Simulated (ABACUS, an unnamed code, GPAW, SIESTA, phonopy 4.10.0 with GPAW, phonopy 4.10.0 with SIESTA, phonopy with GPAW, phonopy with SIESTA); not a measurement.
# Li3Os (Pm-3m): zone-centre modes from displaced atoms

Is this structure of Li3Os (Pm-3m) stable at the zone centre, and do the programs agree?

Calculated with GPAW 26.7.0; DFT LDA, scalar-relativistic, plane waves, GPAW PAW setups (first level).

The structure was built from a prototype and need not be the compound's stable phase.

## 1. Starting point

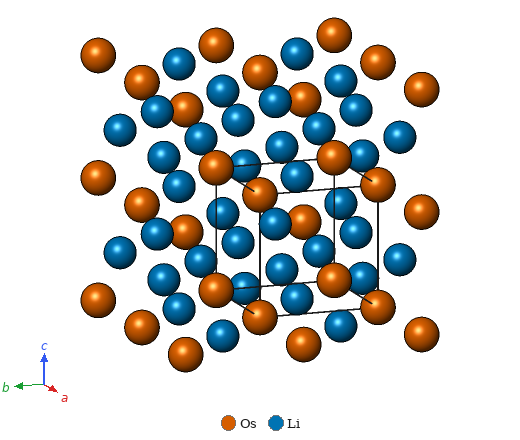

The cell as given, from a free direction (osmium orange, lithium blue). 2×2×2 cells are drawn. Some periodic images of atoms are drawn too.

## 2. A probe with smearing

A cheap run with smearing and empty bands tells whether the crystal has a gap, which sets the smearing width and the k meshes later on.

This step: DFT LDA, scalar-relativistic, plane waves, PAW; PAW set soft_1 (unnamed code).

File input.yaml:

```yaml
crystal:
  lattice:
    - [4.19863901, 0.0, 0.0]
    - [0.0, 4.19863901, 0.0]
    - [0.0, 0.0, 4.19863901]
  atoms:
    - { symbol: Os, position: [0.0, 0.0, 0.0] }
    - { symbol: Li, position: [0.0, 0.5, 0.5] }
    - { symbol: Li, position: [0.5, 0.0, 0.5] }
    - { symbol: Li, position: [0.5, 0.5, 0.0] }
kpoints:
  mp_grid: { grid: [4, 4, 4] }
hamiltonian:
  xc: lda
  pseudopotentials: { kind: paw, paw: { folder: soft_1 }, xc_functional: pbe }
scf:
  occupations: { method: gaussian, width: 0.1 }
output:
  forces: true
  stress: true
  eigenvalues: true
```

Run with:

```console
$ dft run input.yaml --threads 2 --pin off --max-ram 5120MiB --backend cpu --events-out ev --progress --plain --runs-dir out
```

Planned after this: the level's own cell, ABACUS LDA; the level's own cell, GPAW LDA; displaced cells, GPAW LDA (own cell); force constants by phonopy, GPAW LDA (own cell); forces on displaced atoms, SIESTA LDA DZP; from forces to phonons, SIESTA LDA DZP; the two compared: GPAW LDA 650 (own cell) and SIESTA LDA DZP; the ladder. Settings of the main run: cutoff 650 eV, smearing width 0.1 eV, 10×10×10 k-mesh, own relaxed cell on, 1×1×1 supercell, displacement 0.03 Å, n displaced cells 2.

What does the calculation give for the highest and lowest optical mode, GPAW LDA 650 (own cell)?

With GPAW LDA the optical modes of Li3Os at the zone centre run from 286 to 522 cm⁻¹, so it is stable at Γ. In the first level's cell, SIESTA LDA DZP misses GPAW LDA 650 by 1.3 % of its highest frequency (root mean square). The levels ran on unlike k meshes (10×10×10 and 12×12×12), which enters the differences in a metal.

- highest and lowest optical mode, GPAW LDA 650 (own cell): 522 and 286 cm⁻¹
- highest and lowest optical mode, SIESTA LDA DZP: 534 and 286 cm⁻¹
- highest optical zone-centre mode (no LO-TO term) (first level): 521.9 cm⁻¹

No phonons were obtained from ABACUS LDA. No row of the table has an imaginary mode at the zone centre; other wavevectors were not solved. These are harmonic frequencies at zero temperature: anharmonic shifts and linewidths and thermal expansion are left out. Spin-orbit coupling is left out, which can matter for the heavy elements here. In a metal the frequencies hang on the k mesh and the smearing, most of all near Kohn anomalies. The runs are without spin polarisation, although the cell has an odd electron count or an open d or f shell, so a magnetic state was not tested. The unnamed code's run uses PAW files made for PBE under another functional. The structure is a hypothetical one, built on a prototype. The electrons are smeared by 0.1 eV in the forces, which acts like an electron temperature; in a metal or semimetal, modes can move by several per cent with it and with the k mesh.

Measured cost (LDA, Li3Os, 4 atoms), on shared hosts:

| program | run | k-mesh | cutoff | hardware | wall time |
| --- | --- | --- | --- | --- | --- |
| unnamed code | SCF | 4×4×4 | 420 eV | 2 threads of AMD EPYC 7B13 (Zen 3) | 0.76 s |

[Host names and launcher messages were left out of these logs when they were recorded.]

[Logs are printed without paths, hosts, clocks, repeated set-up lines and the standing remarks that a program may print on its own settings, such as how far it seeks lower states.]

[Hosts, paths, dates, database ids (printed as entryN), source tags and the programs' standing remarks are cut or masked in the printed files.]
